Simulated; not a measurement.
## Li on Cu(100): change of the work function

How does Li on the hollow site change the work function of Cu(100) as the layer fills?

Calculated with an electronic-structure code; plane-wave DFT, PBE, built-in PAW.

**1. The structure**

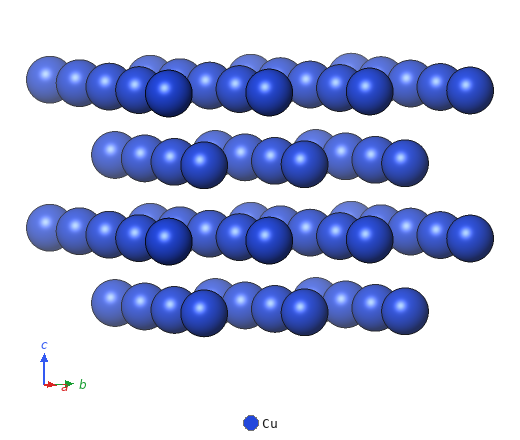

Start, viewed from the side, with the c axis up; copper blue. 4×3×1 cells are drawn. Some periodic images of atoms are drawn too.

The cell holds 4 atoms: 4 Cu. Its edges and angles: a = 2.553 Å, b = 2.553 Å, c = 23.415 Å, α = 90.0°, β = 90.0°, γ = 90.0°. Vacuum lies along c.

**2. The clean slab**

The bare slab comes first, as the zero from which every change is counted. The two lowest layers are held at bulk places and the upper ones relax. The dipole correction removes the false field that a one-sided slab makes across the periodic vacuum, so each face gets a flat vacuum level of its own.

input.yaml reads:

```yaml
crystal:
  lattice:
    - [2.5526554801, 0.0, 0.0]
    - [0.0, 2.5526554801, 0.0]
    - [0.0, 0.0, 23.415]
  atoms:
    - { symbol: Cu, position: [0.5, 0.5, 0.3843689942] }
    - { symbol: Cu, position: [0.0, 0.0, 0.4614563314] }
    - { symbol: Cu, position: [0.5, 0.5, 0.5385436686] }
    - { symbol: Cu, position: [0.0, 0.0, 0.6156310058] }
kpoints:
  mp_grid: { grid: [12, 12, 1] }
hamiltonian:
  xc: pbe
scf:
  occupations: { method: fermi_dirac, width: 0.1 }
  convergence: { dr2_threshold: 1.0e-08 }
efield:
  axis: 3
  dipole_correction: true
  ramp_position: 0.97
  ramp_width: 0.06
relax:
  f_tol: 0.02
  max_steps: 60
  constraints: [{ sites: [0, 1] }]
output:
  write_potential: true
  write_density: true
  volumetric_format: npy
```

Started as:

```console
dft run input.yaml --threads 4 --pin off --max-ram 16384MiB --backend cpu --events-out ev --progress --plain --runs-dir out
```

Numbers of over 12 decimals in the logs are rounded to 6 here.

The log of the run:

```text
Engine: dft, aarch64-unknown-linux-gnu
Pseudopotentials: kind: paw
Pseudopotential: Cu, paw, valence charge 19, recommended cutoff 420 eV (normal), Cu.paw
Functional definition: PBE
  parameter kappa = 0.804
  parameter beta = 0.066725
  exchange = pbe_x(kappa = kappa, mu = beta*pi^2/3)
  correlation = pbe_c(beta = beta)
Crystal: 4 atoms, lattice volume = 152.573 Å³
Basis set: ecut = 420 eV, 3011 PW (Γ), exchange–correlation on 36×36×320 points (8 copies of the dense FFT grid, shifted against one another)
Bands: 46, of which v1, the nominal top of the filled ones, is band 38 counted from 1 (37 counted from 0)
Symmetry: 8 space group operations
k-points: 28 of 144
Non-local potential: Cu, projectors of the file, l = 0: 3, l = 1: 2, l = 2: 3, l = 3: 1
PAW form: soft (Blöchl's): semilocal exchange-correlation on the pseudo side does not see the compensation charge
PAW one-centre angular grid: Cu, 590 points (default); XC on 64 Gauss nodes
Initial density: superposition of atomic densities (neutral atoms: chi_scale 0, normalization atom), corrected by the library's trained network
Initial wavefunctions: pseudopotential atomic-orbital guess
Functional: x = pbe(κ = 0.804, μ = 0.219515), c = pbe(β = 0.066725)
SCF iter   1: F=—  HF=-26499.487320 eV  |F-HF|=—  |Δ(HF+E_count)|=         —  Δρ=1.44e-3  dr2=1.11e-2  ethr=1.77e-3  p=-0.000 e·Å  D=-7.17e-15 V/Å  ΔV_dip=0.00 eV  dr2_dipole=9.36e-9  V_vac-E_F(+/−)=4.49/4.49 eV  ⟨swp⟩=8.7  Hψ=5648  notcnv=0  defer=4
efield: sawtooth ramp at fractional position 0.9700 (set: `efield.ramp_position`, or a place that a band, a saddle search or an elastic batch's reference lends), width 0.0600; the density the first Hamiltonian is built on has a dipole p = -0.000 e·Å; the dipole correction subtracts the counter field D = -7.17e-15 V/Å, which shifts the + side's vacuum level by +0.00 eV against the − side's; the planar-averaged density in the ramp window peaks in size at 3.2e-5 e/Å³
preconditioner: auto → LDOS  [metal: Δε(μ)=0.060 eV  Ē_g=8.062 eV  σ=0.100 eV  W_gap=0.15  n_scr=18 (ndim 8)  ℏωp=19.9 eV  f_vac=0.639  D(μ)=1.29/eV (n_scr^D=8)  β→1.0]
SCF iter   2: F=—  HF=-26499.492238 eV  |F-HF|=—  |Δ(HF+E_count)|=   4.92e-3  Δρ=1.83e-3  dr2=4.23e-3  ethr=1.46e-5  p=-0.000 e·Å  D=-6.15e-6 V/Å  ΔV_dip=0.00 eV  dr2_dipole=9.00e-8  V_vac-E_F(+/−)=4.58/4.58 eV  ⟨swp⟩=2.9  Hψ=2867  notcnv=0  defer=39
SCF iter   3: F=—  HF=-26499.491942 eV  |F-HF|=—  |Δ(HF+E_count)|=   2.96e-4  Δρ=1.46e-3  dr2=1.64e-3  ethr=5.57e-6  p=-0.000 e·Å  D=-3.99e-5 V/Å  ΔV_dip=0.00 eV  dr2_dipole=2.09e-7  V_vac-E_F(+/−)=4.57/4.57 eV  ⟨swp⟩=2.5  Hψ=2210  notcnv=0  defer=39
SCF iter   4: F=—  HF=-26499.491516 eV  |F-HF|=—  |Δ(HF+E_count)|=   4.26e-4  Δρ=1.91e-4  dr2=1.24e-4  ethr=2.16e-6  p=0.000 e·Å  D=2.29e-5 V/Å  ΔV_dip=-0.00 eV  dr2_dipole=3.77e-9  V_vac-E_F(+/−)=4.57/4.57 eV  ⟨swp⟩=2.0  Hψ=1832  notcnv=0  defer=39
SCF iter   5: F=—  HF=-26499.491529 eV  |F-HF|=—  |Δ(HF+E_count)|=   1.21e-5  Δρ=1.10e-4  dr2=2.44e-5  ethr=1.63e-7  p=-0.000 e·Å  D=-1.13e-5 V/Å  ΔV_dip=0.00 eV  dr2_dipole=1.50e-9  V_vac-E_F(+/−)=4.58/4.58 eV  ⟨swp⟩=2.1  Hψ=1761  notcnv=0  defer=39
SCF iter   6: F=—  HF=-26499.491521 eV  |F-HF|=—  |Δ(HF+E_count)|=   7.22e-6  Δρ=1.05e-4  dr2=1.04e-5  ethr=3.21e-8  p=0.000 e·Å  D=2.18e-5 V/Å  ΔV_dip=-0.00 eV  dr2_dipole=1.21e-8  V_vac-E_F(+/−)=4.58/4.58 eV  ⟨swp⟩=2.0  Hψ=1843  notcnv=0  defer=39
SCF iter   7: F=—  HF=-26499.491516 eV  |F-HF|=—  |Δ(HF+E_count)|=   4.87e-6  Δρ=2.78e-5  dr2=8.10e-7  ethr=1.37e-8  p=0.000 e·Å  D=4.93e-6 V/Å  ΔV_dip=-0.00 eV  dr2_dipole=2.35e-11  V_vac-E_F(+/−)=4.58/4.58 eV  ⟨swp⟩=2.1  Hψ=1738  notcnv=0  defer=39
SCF iter   8: F=—  HF=-26499.491526 eV  |F-HF|=—  |Δ(HF+E_count)|=   9.89e-6  Δρ=2.02e-5  dr2=4.10e-7  ethr=1.07e-9  p=0.000 e·Å  D=3.52e-6 V/Å  ΔV_dip=-0.00 eV  dr2_dipole=2.39e-9  V_vac-E_F(+/−)=4.58/4.58 eV  ⟨swp⟩=2.0  Hψ=1851  notcnv=0  defer=39
SCF iter   9: F=—  HF=-26499.491526 eV  |F-HF|=—  |Δ(HF+E_count)|=   1.27e-7  Δρ=8.57e-6  dr2=8.09e-8  ethr=5.39e-10  p=0.000 e·Å  D=5.31e-7 V/Å  ΔV_dip=-0.00 eV  dr2_dipole=3.70e-10  V_vac-E_F(+/−)=4.58/4.58 eV  ⟨swp⟩=2.0  Hψ=1812  notcnv=0  defer=39
SCF iter  10: F=-26499.491526 eV  HF=-26499.491526 eV  |F-HF|=5.54e-8  |Δ(HF+E_count)|=   3.77e-8  Δρ=1.16e-6  dr2=1.63e-9  ethr=1.32e-11  p=0.000 e·Å  D=2.44e-7 V/Å  ΔV_dip=-0.00 eV  dr2_dipole=7.46e-12  V_vac-E_F(+/−)=4.58/4.58 eV  ⟨swp⟩=8.1  Hψ=9221  notcnv=0
SCF 1 converged in 10 iterations: F = -26499.491526 eV  dr2 = 1.63e-9
  greatest PAW one-centre occupation: 1.000 electrons in one spin orbital (limit 2), on the Cu atom at site 3 (counted from 0), in its partial waves of l = 0
relax step   1: F+E_penalty+E_count = -26499.49152650 eV  Δ(F+E_penalty+E_count) = +0.000e0 eV  max|allowed force component| = 2.181e-1 eV/Å  Δτ_max = 0.0000 Å  (10 SCF iters, accepted)
Initial density: handed on by an earlier stage of this run
Initial wavefunctions: those handed on with the density
iter 1 solved again at ethr=4.94e-7 eV; its pass at ethr=3.10e-3 eV (dr2=3.76e-4 eV) is discarded
SCF iter   1: F=—  HF=-26499.493638 eV  |F-HF|=—  |Δ(HF+E_count)|=         —  Δρ=7.18e-4  dr2=3.81e-4  ethr=4.94e-7  p=0.000 e·Å  D=6.52e-7 V/Å  ΔV_dip=-0.00 eV  dr2_dipole=5.33e-7  V_vac-E_F(+/−)=4.58/4.58 eV  ⟨swp⟩=2.8  Hψ=4247  notcnv=0  defer=52
efield: sawtooth ramp at fractional position 0.9700 (set: `efield.ramp_position`, or a place that a band, a saddle search or an elastic batch's reference lends), width 0.0600; the density the first Hamiltonian is built on has a dipole p = 0.000 e·Å; the dipole correction subtracts the counter field D = 6.52e-7 V/Å, which shifts the + side's vacuum level by -0.00 eV against the − side's; the planar-averaged density in the ramp window peaks in size at 2.3e-5 e/Å³
preconditioner: auto → LDOS  [metal: Δε(μ)=0.090 eV  Ē_g=8.129 eV  σ=0.100 eV  W_gap=0.22  n_scr=18 (ndim 8)  ℏωp=19.9 eV  f_vac=0.638  D(μ)=1.28/eV (n_scr^D=8)  β→1.0]
SCF iter   2: F=—  HF=-26499.493457 eV  |F-HF|=—  |Δ(HF+E_count)|=   1.81e-4  Δρ=1.93e-4  dr2=8.92e-5  ethr=4.94e-7  p=0.000 e·Å  D=2.69e-4 V/Å  ΔV_dip=-0.01 eV  dr2_dipole=1.27e-5  V_vac-E_F(+/−)=4.58/4.58 eV  ⟨swp⟩=2.1  Hψ=2198  notcnv=0  defer=52
SCF iter   3: F=—  HF=-26499.493455 eV  |F-HF|=—  |Δ(HF+E_count)|=   2.54e-6  Δρ=1.84e-4  dr2=3.53e-5  ethr=1.17e-7  p=0.000 e·Å  D=1.03e-4 V/Å  ΔV_dip=-0.00 eV  dr2_dipole=5.88e-7  V_vac-E_F(+/−)=4.58/4.58 eV  ⟨swp⟩=2.0  Hψ=1859  notcnv=0  defer=52
SCF iter   4: F=—  HF=-26499.493464 eV  |F-HF|=—  |Δ(HF+E_count)|=   9.09e-6  Δρ=9.12e-5  dr2=8.65e-6  ethr=4.64e-8  p=0.000 e·Å  D=1.63e-4 V/Å  ΔV_dip=-0.00 eV  dr2_dipole=1.04e-7  V_vac-E_F(+/−)=4.58/4.58 eV  ⟨swp⟩=2.0  Hψ=1849  notcnv=0  defer=52
SCF iter   5: F=—  HF=-26499.493458 eV  |F-HF|=—  |Δ(HF+E_count)|=   5.47e-6  Δρ=2.20e-5  dr2=5.03e-7  ethr=1.14e-8  p=0.000 e·Å  D=1.56e-4 V/Å  ΔV_dip=-0.00 eV  dr2_dipole=1.16e-8  V_vac-E_F(+/−)=4.58/4.58 eV  ⟨swp⟩=2.0  Hψ=1786  notcnv=0  defer=52
SCF iter   6: F=—  HF=-26499.493458 eV  |F-HF|=—  |Δ(HF+E_count)|=   2.31e-7  Δρ=1.23e-5  dr2=1.50e-7  ethr=6.61e-10  p=0.000 e·Å  D=1.63e-4 V/Å  ΔV_dip=-0.00 eV  dr2_dipole=2.72e-9  V_vac-E_F(+/−)=4.58/4.58 eV  ⟨swp⟩=2.0  Hψ=1850  notcnv=0  defer=52
SCF iter   7: F=-26499.493458 eV  HF=-26499.493458 eV  |F-HF|=7.54e-9  |Δ(HF+E_count)|=   8.22e-8  Δρ=2.24e-6  dr2=5.35e-9  ethr=1.32e-11  p=0.000 e·Å  D=1.65e-4 V/Å  ΔV_dip=-0.00 eV  dr2_dipole=5.96e-12  V_vac-E_F(+/−)=4.58/4.58 eV  ⟨swp⟩=8.1  Hψ=9419  notcnv=0
SCF 2 converged in 7 iterations: F = -26499.493458 eV  dr2 = 5.35e-9
  greatest PAW one-centre occupation: 1.000 electrons in one spin orbital (limit 2), on the Cu atom at site 0 (counted from 0), in its partial waves of l = 0
relax step   2: F+E_penalty+E_count = -26499.49345845 eV  Δ(F+E_penalty+E_count) = -1.932e-3 eV  max|allowed force component| = 1.395e-1 eV/Å  Δτ_max = 0.0117 Å  (7 SCF iters, accepted)
SCF iter   1: F=—  HF=-26499.495286 eV  |F-HF|=—  |Δ(HF+E_count)|=         —  Δρ=1.19e-3  dr2=9.92e-4  ethr=1.36e-5  p=0.000 e·Å  D=1.65e-4 V/Å  ΔV_dip=-0.00 eV  dr2_dipole=3.18e-9  V_vac-E_F(+/−)=4.58/4.58 eV  ⟨swp⟩=3.2  Hψ=3121  notcnv=0  defer=52
efield: sawtooth ramp at fractional position 0.9700 (set: `efield.ramp_position`, or a place that a band, a saddle search or an elastic batch's reference lends), width 0.0600; the density the first Hamiltonian is built on has a dipole p = 0.000 e·Å; the dipole correction subtracts the counter field D = 1.65e-4 V/Å, which shifts the + side's vacuum level by -0.00 eV against the − side's; the planar-averaged density in the ramp window peaks in size at 2.2e-5 e/Å³
preconditioner: auto → LDOS  [metal: Δε(μ)=0.088 eV  Ē_g=8.129 eV  σ=0.100 eV  W_gap=0.21  n_scr=18 (ndim 8)  ℏωp=19.9 eV  f_vac=0.638  D(μ)=1.29/eV (n_scr^D=8)  β→1.0]
SCF iter   2: F=—  HF=-26499.494837 eV  |F-HF|=—  |Δ(HF+E_count)|=   4.49e-4  Δρ=3.85e-4  dr2=2.55e-4  ethr=1.31e-6  p=0.000 e·Å  D=5.86e-4 V/Å  ΔV_dip=-0.01 eV  dr2_dipole=3.47e-5  V_vac-E_F(+/−)=4.57/4.58 eV  ⟨swp⟩=2.0  Hψ=2546  notcnv=0  defer=52
SCF iter   3: F=—  HF=-26499.494808 eV  |F-HF|=—  |Δ(HF+E_count)|=   2.90e-5  Δρ=4.05e-4  dr2=1.71e-4  ethr=3.36e-7  p=0.000 e·Å  D=4.58e-4 V/Å  ΔV_dip=-0.01 eV  dr2_dipole=3.20e-6  V_vac-E_F(+/−)=4.57/4.58 eV  ⟨swp⟩=2.2  Hψ=2080  notcnv=0  defer=52
SCF iter   4: F=—  HF=-26499.494790 eV  |F-HF|=—  |Δ(HF+E_count)|=   1.79e-5  Δρ=6.85e-5  dr2=6.36e-6  ethr=2.25e-7  p=0.000 e·Å  D=4.56e-4 V/Å  ΔV_dip=-0.01 eV  dr2_dipole=2.50e-7  V_vac-E_F(+/−)=4.57/4.58 eV  ⟨swp⟩=2.0  Hψ=1803  notcnv=0  defer=52
SCF iter   5: F=—  HF=-26499.494796 eV  |F-HF|=—  |Δ(HF+E_count)|=   5.89e-6  Δρ=2.59e-5  dr2=9.68e-7  ethr=8.37e-9  p=0.000 e·Å  D=4.76e-4 V/Å  ΔV_dip=-0.01 eV  dr2_dipole=9.09e-8  V_vac-E_F(+/−)=4.57/4.58 eV  ⟨swp⟩=2.9  Hψ=1991  notcnv=0  defer=52
SCF iter   6: F=—  HF=-26499.494796 eV  |F-HF|=—  |Δ(HF+E_count)|=   1.95e-7  Δρ=7.50e-6  dr2=6.43e-8  ethr=1.27e-9  p=0.000 e·Å  D=4.75e-4 V/Å  ΔV_dip=-0.01 eV  dr2_dipole=4.68e-9  V_vac-E_F(+/−)=4.57/4.58 eV  ⟨swp⟩=2.0  Hψ=1717  notcnv=0  defer=52
SCF iter   7: F=—  HF=-26499.494796 eV  |F-HF|=—  |Δ(HF+E_count)|=   2.24e-7  Δρ=3.82e-6  dr2=1.47e-8  ethr=1.32e-11  p=0.000 e·Å  D=4.89e-4 V/Å  ΔV_dip=-0.01 eV  dr2_dipole=1.12e-10  V_vac-E_F(+/−)=4.57/4.58 eV  ⟨swp⟩=9.8  Hψ=9000  notcnv=0
SCF iter   8: F=—  HF=-26499.494796 eV  |F-HF|=—  |Δ(HF+E_count)|=   7.58e-8  Δρ=3.61e-6  dr2=1.52e-8  ethr=1.32e-11  p=0.000 e·Å  D=4.94e-4 V/Å  ΔV_dip=-0.01 eV  dr2_dipole=3.73e-10  V_vac-E_F(+/−)=4.57/4.58 eV  ⟨swp⟩=9.1  Hψ=8387  notcnv=0
SCF iter   9: F=-26499.494796 eV  HF=-26499.494796 eV  |F-HF|=1.35e-9  |Δ(HF+E_count)|=   1.27e-8  Δρ=1.23e-6  dr2=2.58e-9  ethr=1.32e-11  p=0.000 e·Å  D=4.96e-4 V/Å  ΔV_dip=-0.01 eV  dr2_dipole=1.02e-10  V_vac-E_F(+/−)=4.57/4.58 eV  ⟨swp⟩=6.8  Hψ=8438  notcnv=0
SCF 3 converged in 9 iterations: F = -26499.494796 eV  dr2 = 2.58e-9
relax step   3: F+E_penalty+E_count = -26499.49479638 eV  Δ(F+E_penalty+E_count) = -1.338e-3 eV  max|allowed force component| = 2.096e-3 eV/Å  Δτ_max = 0.0196 Å  (9 SCF iters, accepted)
NSCF: frozen V_eff on 28 k-points
the band table was solved once a step of the walk had ended and its energy, with any forces and stress, was formed, with the checks that follow a solve (6802 applications of the Hamiltonian). They found nothing against the state; the energy, forces and stress were not computed again (output.eigenvalues in the input reference)
WARN: The output density's exchange-correlation potential varies sharply where the density is thin. Do not read a vacuum level from v_tot or v_xc, or from such a field of the output density. On a cell that repeats whose density bears no net charge and no dipole along the vacuum's axis use v_es (v_loc + v_h of the components); under efield.dipole_correction with no amplitude use v_es + v_field, which holds any externa [...]
SCF converged after 9 iterations
Free energy (F): -26499.494796 eV
Harris-Foulkes:  -26499.494796 eV  (|F-HF|=1.35e-9)
Internal energy: -26499.450325 eV  (E = F + TS)
E sigma→0 (E₀):  -26499.472561 eV
Entropy (-TS):   -0.044472 eV (-11.118 meV/atom)
Fermi energy:    2.077824 eV
Dipole field:    D = 0.000480 V/Å  (p = 0.000405 e·Å, saw-weighted, corrected)
Work function:   Φ+ = 4.5707 eV   Φ− = 4.5819 eV
Levels:          The Fermi level and band energies are counted from a zero that moves with the ramp; work functions are not
--- Per-component energies (eV) ---
  E_band       = -2536.166477
  E_kinetic    = 1198.309528
  E_local      = -168854.315694  (includes V_loc(G=0)·N_el)
  E_nonlocal   = 1567.140430
  E_hartree    = 82915.850215
  E_xc         = -355.051919
  E_vxc        = -457.887175  (∫ρ·V_xc dr)
  E_paw        = -6658.907342  (= ΣΔE_a)
  E_vpaw       = -1821.114883  (= ΣTr[D̂ρ^β])
  E_aug_tail   = 0.001125  (compensation charges beyond the density's cutoff)
  E_efield     = 0.000000  (sawtooth field / dipole correction)
  E_vefield    = -0.000313  (∫n·V_field dr)
  E_ewald      = 63687.523332
  E_smearing   = -0.044472  (= −TS)
  E_closure    = -0.000000  (closes the sum)
  Σ components = -26499.494796   (vs F -26499.494796, Δ=0.00e0)
--- Forces (eV/Å), atoms counted from 1 ---
  atom   1  Cu    -0.00000000     0.00000000     0.10441416
  atom   2  Cu    -0.00000000     0.00000000    -0.10661276
  atom   3  Cu     0.00000000     0.00000000     0.00010983
  atom   4  Cu    -0.00000000     0.00000000     0.00209595
  max |Σ_I F_I| component: 7.18e-6 eV/Å
--- Band table (eV; the first three rows and the last of 28) ---
  k-point 0: bands = [... 34 lower, 0.3997, 0.6183, 0.6474, 0.6474, 0.6479, 1.6164, 3.1949, 6.4525, ... 4 higher]
  k-point 1: bands = [... 34 lower, 0.4671, 0.5052, 0.5494, 0.6055, 0.6780, 1.9009, 3.5303, 6.6065, ... 4 higher]
  k-point 2: bands = [... 34 lower, 0.4625, 0.4862, 0.5546, 0.6159, 0.6727, 2.5350, 4.3478, 7.0666, ... 4 higher]
  k-point 27: bands = [... 34 lower, 1.0039, 1.0231, 4.5597, 4.5597, 6.7457, 6.7457, 9.5125, 9.5174, ... 4 higher]
--- Relaxed structure (3 steps of the walk, 3 accepted, 0 SCFs on fresh bases) ---
  F+E_penalty+E_count = -26499.49479638 eV   max|allowed force component| = 2.096e-3 eV/Å
  atoms:
    - { symbol: Cu, position: [0.5, 0.5, 0.384369] }
    - { symbol: Cu, position: [0.0, 0.0, 0.461456] }
    - { symbol: Cu, position: [0.5, 0.5, 0.539882] }
    - { symbol: Cu, position: [0, 0.0, 0.615758] }
```

Wall time 15 s (4 threads of Arm Neoverse V2, shared host); peak memory 0.51 GiB.

The steps of the relaxation:

```tsv
step	energy less that of the first step (eV)	largest force component (eV/Å)
1	0.0000	0.2181
2	-0.0019	0.1395
3	-0.0033	0.0021
```

The run keeps the 8 symmetry operations that it works with, so distortions that break them were not tested.

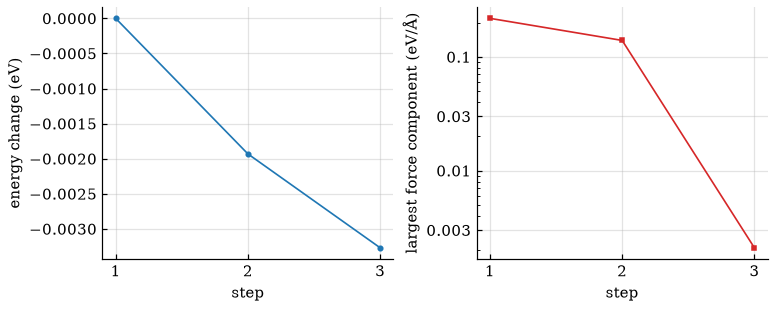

Energy and largest force along the relaxation.

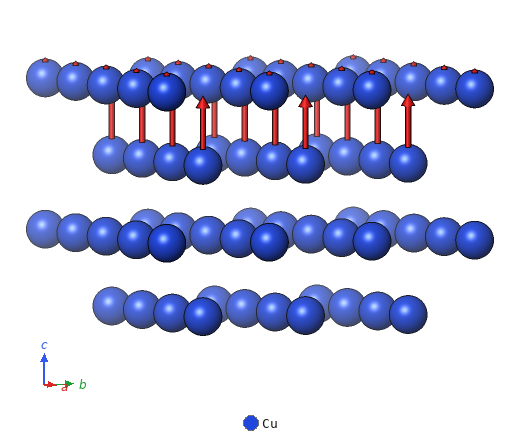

Displacements in the relaxation, exaggerated; the longest in the cell stands for 0.03 Å. 4×3×1 cells are drawn. Some periodic images of atoms are drawn too.

The atoms that moved most (Å):

```tsv
atom	dx	dy	dz	length
Cu3	0.000	0.000	0.031	0.031
```

Numbers from this step:

```yaml
energy_at_zero_smearing: -26499.4726 eV
work_function_upper_face: 4.571 eV
dipole_along_the_normal: 4.05e-4 e·Å
```

Running mean over 1.805 Å of the planar mean; the ramp of the sawtooth is left out. Electron's electrostatic potential energy less the Fermi level against z:

```tsv
z (Å)	electron's electrostatic potential energy less the Fermi level (eV)
3	4.58
4	4.58
5	4.58
6	4.54
7	4.10
8	-1.44
9	-8.30
10	-8.72
11	-8.72
12	-8.55
13	-8.94
14	-8.80
15	-5.53
16	3.08
17	4.46
18	4.56
19	4.57
20	4.57
```

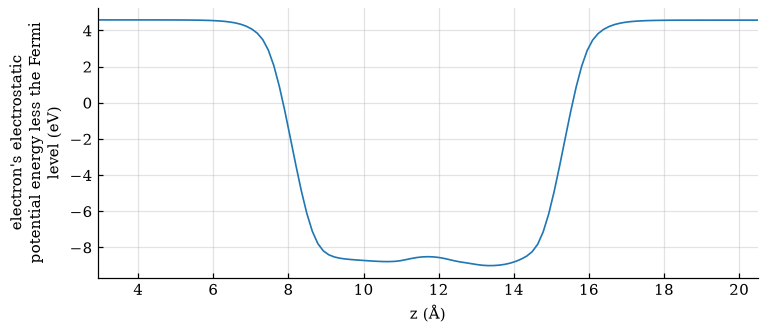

Electron's electrostatic potential energy less the Fermi level against z.

The relaxation took 3 steps and lowered the energy by 0.0033 eV; the largest force on the free atoms ends at 0.0021 eV/Å.

The work function of the upper face is 4.57 eV.

(Continued in part 2 of 4.)

[Logs are printed without paths, hosts, clocks, repeated set-up lines and the standing remarks that a program may print on its own settings, such as how far it seeks lower states.]

[Hosts, paths, dates, database ids (printed as entryN), source tags and the programs' standing remarks are cut or masked in the printed files.]

[Maps of the electrostatic potential energy from the program leave out the sawtooth potential of an applied field or a dipole correction, so their vacuum need not be flat; planar profiles and work functions include it.]
